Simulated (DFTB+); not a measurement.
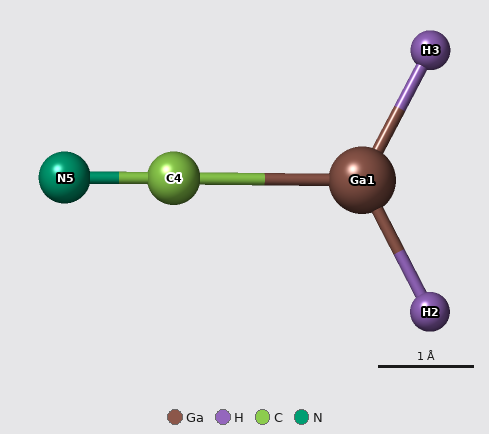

Fig. 1: The input geometry (ball-and-stick view, seen on its broad side; atoms are numbered from 1 in the order of the input). Sticks mark near contacts.

**Run report: CH2GaN, single-point calculation**

The run: single-point calculation of CH2GaN (GaH2(CN)). Method and program: GFN1-xTB, R-SCC, dispersion built in, COSMO solvent water (DFTB+ 25.1).

The geometry comes from this level: GFN2-xTB.

Input file (dftb_in.hsd)
```
Geometry {
  TypeNames {
    "Ga" "H" "C" "N"
  }
  TypesAndCoordinates [Angstrom] {
    1 0.368850 0.640050 0.008070
    2 1.930620 0.564240 0.057430
    2 -0.473420 1.957460 -0.023410
    3 -0.627080 -1.081860 -0.015050
    4 -1.198970 -2.079900 -0.027040
  }
}

Hamiltonian = xTB {
  Method = "GFN1-xTB"
  Filling = Fermi {
    Temperature [K] = 300
  }
  Solvation = Cosmo {
    Solvent = fromName {
      "water"
    }
    RadiiScaling {
      Ga = 1.1
      H = 1.1
      C = 1.1
      N = 1.1
    }
    AngularGrid = 194
    FreeEnergyShift [kcal/mol] = 0.0
    Solver = DomainDecomposition {
      MaxMoment = 10
      Accuracy = 1e-08
    }
  }
}

Options {
  WriteResultsTag = Yes
}

InputVersion = 25.1
```

Run on 1 thread of AMD EPYC (Zen 3), 32 GiB of memory available, shared host.

Command:
```bash
dftb+ > dftb.out
```

Log
```
|  DFTB+ development version (commit: a23bfb2)

Reading input file 'dftb_in.hsd'
Parser version: 14

--------------------------------------------------------------------------------

Processed input in HSD format written to 'dftb_pin.hsd'

Starting initialization...
--------------------------------------------------------------------------------
OpenMP threads:              1
Chosen random seed:          640165376
Current stacksize:           unlimited
Mode:                        Static calculation
Self consistent charges:     Yes
SCC-tolerance:                 0.100000E-04
Max. scc iterations:                    100
Shell resolved Hubbard:      Yes
Spin polarisation:           No
Nr. of up electrons:             7.000000
Nr. of down electrons:           7.000000
Periodic boundaries:         No
Electronic solver:           Relatively robust
Mixer:                       Broyden mixer
Mixing parameter:                  0.200000
Nr. of chrg. vec. in memory:            100
Max. SCC-cycles:                        100
tblite library version:      0.3.0
-> parametrization:          GFN1-xTB
-> repulsion:                Yes
-> dispersion:               Yes
-> halogen bonding:          Yes
-> electrostatics:           Yes
   -> isotropic:             Yes
   -> anisotropic:           No
   -> third-order:           Yes
Electronic temperature:              0.950045E-03 H      0.258520E-01 eV
Initial charges:             Set automatically (system chrg:   0.000E+00)
Included shells:            Ga:  s, p, d
                             H:  s, s2
                             C:  s, p
                             N:  s, p
Solvation:                   conductor like screening model
Dielectric constant:           7.850000E+01
Free energy shift:             0.000000E+00 H      0.000000E+00 eV
Grid points:                   9.700000E+02 total           194 per atom
Solver:                      domain decomposition
SASA model:                  No
Solvated fields rescaled:    Yes
Extra options:
                             Mulliken analysis

--------------------------------------------------------------------------------

***  Geometry step: 0

 iSCC Total electronic   Diff electronic      SCC error
    1   -0.77218136E+01    0.00000000E+00    0.12274269E+01
    2   -0.77647986E+01   -0.77218136E+01    0.71040893E+00
    3   -0.77767476E+01   -0.42985077E-01    0.50979882E+00
    4   -0.77774333E+01   -0.11948949E-01    0.12571338E+00
    5   -0.77779617E+01   -0.68572542E-03    0.14069473E+00
    6   -0.77794509E+01   -0.52837237E-03    0.25014684E-01
    7   -0.77795532E+01   -0.14892141E-02    0.63929677E-02
    8   -0.77795606E+01   -0.10226530E-03    0.15378369E-02
    9   -0.77795608E+01   -0.73926771E-05    0.30720076E-03
   10   -0.77795609E+01   -0.28134007E-06    0.10071801E-03
   11   -0.77795609E+01   -0.61207039E-08    0.13188252E-05

Total Energy:                       -7.6662021241 H         -208.6080 eV
Extrapolated to 0K:                 -7.6662021241 H         -208.6080 eV
Total Mermin free energy:           -7.6662021241 H         -208.6080 eV
Force related energy:               -7.6662021241 H         -208.6080 eV

Cavity information written to dftbp.cosmo

--------------------------------------------------------------------------------
--------------------------------------------------------------------------------
SCC                                    +       0.12 ( 96.0%)       0.13 ( 95.5%)
--------------------------------------------------------------------------------
Missing                                +       0.00 (  4.0%)       0.01 (  4.5%)
Total                                  =       0.12 (100.0%)       0.13 (100.0%)
--------------------------------------------------------------------------------
```

File detailed.out
```
Fermi distribution function

Calculation with static geometry

********************************************************************************
 iSCC Total electronic   Diff electronic      SCC error
   11   -0.77795609E+01   -0.61207039E-08    0.13188252E-05
********************************************************************************

 Total charge:    -0.00000000

 Atomic gross charges (e)
 Atom           Charge
    1       0.44358850
    2      -0.09658976
    3      -0.09665852
    4       0.13655946
    5      -0.38689968

Nr. of electrons (up):     14.00000000
Atom populations (up)
 Atom       Population
    1       2.55641150
    2       1.09658976
    3       1.09665852
    4       3.86344054
    5       5.38689968

l-shell populations (up)
 Atom Sh.   l       Population
    1   1   0       1.27226474
    1   2   1       1.15710655
    1   3   2       0.12704020
    2   1   0       1.09560986
    2   2   0       0.00097990
    3   1   0       1.09567259
    3   2   0       0.00098593
    4   1   0       1.20924351
    4   2   1       2.65419704
    5   1   0       1.67641605
    5   2   1       3.71048363

Orbital populations (up)
 Atom Sh.   l   m       Population  Label
    1   1   0   0       1.27226474  s
    1   2   1  -1       0.53185493  p_y
    1   2   1   0       0.02114415  p_z
    1   2   1   1       0.60410748  p_x
    1   3   2  -2       0.00200057  d_xy
    1   3   2  -1       0.00714222  d_yz
    1   3   2   0       0.02134901  d_z2
    1   3   2   1       0.05563145  d_xz
    1   3   2   2       0.04091694  d_x2-y2
    2   1   0   0       1.09560986  s
    2   2   0   0       0.00097990  s2
    3   1   0   0       1.09567259  s
    3   2   0   0       0.00098593  s2
    4   1   0   0       1.20924351  s
    4   2   1  -1       0.95521941  p_y
    4   2   1   0       0.83088604  p_z
    4   2   1   1       0.86809159  p_x
    5   1   0   0       1.67641605  s
    5   2   1  -1       1.37162559  p_y
    5   2   1   0       1.12019512  p_z
    5   2   1   1       1.21866292  p_x

Fermi level:                        -0.3577538784 H           -9.7350 eV
Band energy:                        -7.5485582230 H         -205.4067 eV
TS:                                  0.0000000000 H            0.0000 eV
Band free energy (E-TS):            -7.5485582230 H         -205.4067 eV
Extrapolated E(0K):                 -7.5485582230 H         -205.4067 eV
Input / Output electrons (q):     14.0000000000     14.0000000000

Energy H0:                          -7.7951330519 H         -212.1164 eV
Energy SCC:                          0.0281551334 H            0.7661 eV
Solvation energy:                   -0.0125829360 H           -0.3424 eV
Total Electronic energy:            -7.7795608545 H         -211.6926 eV
Repulsive energy:                    0.1143582237 H            3.1118 eV
Halogen correction energy:           0.0000000000 H            0.0000 eV
Total energy:                       -7.6662021241 H         -208.6080 eV
Extrapolated to 0:                  -7.6662021241 H         -208.6080 eV
Total Mermin free energy:           -7.6662021241 H         -208.6080 eV
Force related energy:               -7.6662021241 H         -208.6080 eV

Non-constrained calculation

SCC converged

Dipole moment:    1.34242946    2.33366823    0.02843890 au
Dipole moment:    3.41211562    5.93159348    0.07228448 Debye
```

File band.out
```
 KPT            1  SPIN            1  KWEIGHT    1.0000000000000000
     1    -20.4461  2.00000
     2    -15.6718  2.00000
     3    -14.4252  2.00000
     4    -13.6980  2.00000
     5    -13.6732  2.00000
     6    -12.4333  2.00000
     7    -12.3557  2.00000
     8     -7.1143  0.00000
     9     -6.5224  0.00000
    10     -5.1114  0.00000
    11     -4.1465  0.00000
    12     -2.8348  0.00000
    13     -2.2696  0.00000
    14     -1.8210  0.00000
    15     -1.4383  0.00000
    16     -1.3894  0.00000
    17     -1.1496  0.00000
    18      2.4347  0.00000
    19     16.4072  0.00000
    20     24.2476  0.00000
    21     30.5529  0.00000
```

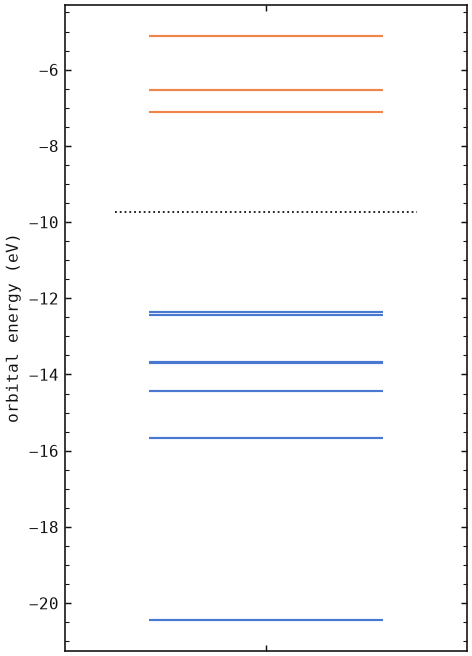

Fig. 2: Orbital energies near the frontier; the dotted line parts filled from empty levels, and levels within 0.02 eV of each other stand side by side. Highest filled −12.36 eV, lowest empty −7.11 eV, 5.25 eV apart.

Results in brief

```csv
quantity,value
outcome,converged
Mermin free energy,−7.666202 hartree
solvation energy,−0.012583 hartree
basis functions,21
HOMO,−12.36 eV
LUMO,−7.11 eV
dipole moment,6.84 D
peak memory,0.071 GiB
```

Remarks

Settings noted for this run: angular_grid.

Run time: the DFTB+ run behind this (5 atoms in its input) needed 0.18 s on one thread of AMD EPYC 7R43 (Zen 3). The machine was shared with other jobs, which can slow a run.
